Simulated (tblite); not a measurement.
# Frequency calculation of C₄H₁₃BCl₂N₂Si

C₄H₁₃BCl₂N₂Si, SMILES CN(C)[SiH2]N(C)CB(Cl)Cl, computed with GFN2-xTB harmonic vibrations, gas phase (tblite 0.8.0).

It belongs to a series of runs on one base structure; here: H on C replaced by BCl2.

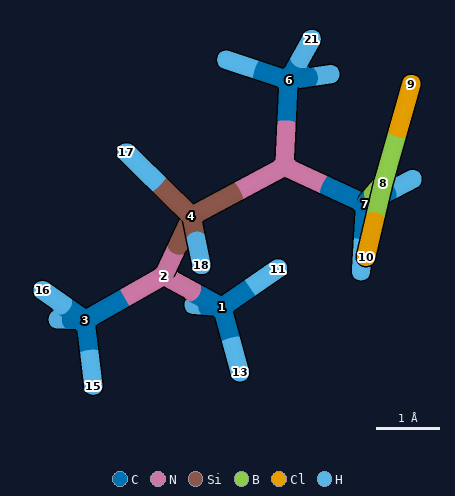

**Figure 1.** The structure as given in the input (stick view, seen at a tilt; atoms are numbered from 1 in the order of the input).

Input file
```
{"job": {"kind": "ir", "xc": "GFN2-xTB", "basis": "xTB"}, "charge": 0, "multiplicity": 1}
C     -2.035836     0.241262     0.918922
N     -1.675879     0.001515    -0.457670
C     -2.766993     0.229629    -1.368875
Si    -0.062297    -0.024429    -1.052439
N      0.979531    -0.421218     0.260578
C      1.503321    -1.744737     0.467312
C      1.594894     0.616035     1.086039
B      2.891874     1.136809     0.315608
Cl     4.317223     0.182143     0.219759
Cl     2.853442     2.606610    -0.574056
H     -1.196615    -0.011715     1.559949
H     -2.889662    -0.385825     1.193276
H     -2.315025     1.287966     1.092016
H     -3.630844    -0.375288    -1.079493
H     -3.074453     1.282139    -1.381293
H     -2.461405    -0.049378    -2.373087
H      0.019897    -1.096263    -2.048367
H      0.372121     1.248978    -1.647644
H      1.396036    -2.032641     1.519047
H      0.944364    -2.445804    -0.144495
H      2.562496    -1.820138     0.201139
H      0.862696     1.413318     1.230463
H      1.806361     0.188017     2.073389
```

The first line tells a small driver script what to run in tblite; the rest is the geometry in Å.

Hardware: 1 CPU thread, shared host.

Launched with:
```bash
OMP_NUM_THREADS=1 python <driver script> task.json out
```

Log
```
mode    cm-1     km/mol
  1     -29.6      0.73
  2       9.1      0.41
  3      39.5      1.12
  4      65.9      0.18
  5      74.6      9.92
  6     102.0      0.49
  7     136.9      2.04
  8     145.0      4.55
  9     197.5      1.59
 10     201.5      0.11
 11     225.2     10.93
 12     258.0      8.92
 13     267.8     24.90
 14     283.5      1.37
 15     288.4      0.57
 16     381.4      2.79
 17     399.3      6.03
 18     450.1     12.01
 19     519.7     26.28
 20     533.1    178.30
 21     613.0      1.80
 22     662.8     22.88
 23     686.3     42.03
 24     703.9      1.70
 25     791.1    429.60
 26     805.2    225.89
 27     927.8    108.70
 28     994.6    100.36
 29    1031.4    118.51
 30    1038.3     74.05
 31    1054.4      1.76
 32    1089.6      0.70
 33    1106.1      0.83
 34    1124.9      1.73
 35    1134.9      4.18
 36    1195.2     41.09
 37    1211.3     44.65
 38    1278.7      7.49
 39    1308.7     87.13
 40    1319.0     76.45
 41    1410.9      1.63
 42    1422.3      1.40
 43    1423.4      0.32
 44    1466.1      6.74
 45    1479.8      1.73
 46    1481.7      1.94
 47    1490.1      4.21
 48    1499.8      6.60
 49    1503.0      6.08
 50    1509.6      3.13
 51    2180.4    363.35
 52    2242.5    216.80
 53    2890.9     53.45
 54    2895.6     75.38
 55    2903.8     38.05
 56    2908.4     32.01
 57    2938.5     56.94
 58    2943.1     37.92
 59    2949.8    101.11
 60    2964.8     31.87
 61    3043.4     35.17
 62    3049.3     29.24
 63    3049.8     13.46
```

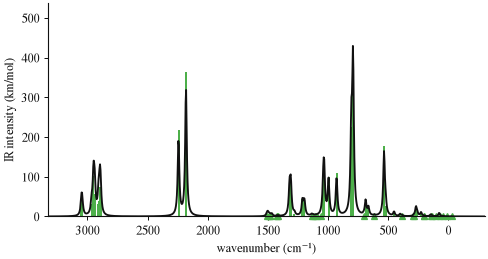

**Figure 2.** Harmonic infrared spectrum, unscaled: sticks (degenerate modes added up, dark ones marked on the axis) with a Lorentzian envelope of 16 cm⁻¹ full width, scaled to the tallest stick; imaginary modes are drawn at negative wavenumbers. 63 modes from 30i to 3050 cm⁻¹, 1 imaginary beyond 8i (30i cm⁻¹): not a clean minimum; so soft a mode can be a shallow saddle, an incomplete relaxation or noise of the force constants. The strongest line is at 791 cm⁻¹ (430 km/mol).

Results in brief

- outcome: converged
- total energy: −903.5452 eV
- zero-point energy: 109.0800 kcal/mol
- wall time: 1.4 s
- peak memory: 0.18 GiB

Hardware: one thread of Arm Neoverse V2. The machine was shared with other jobs.
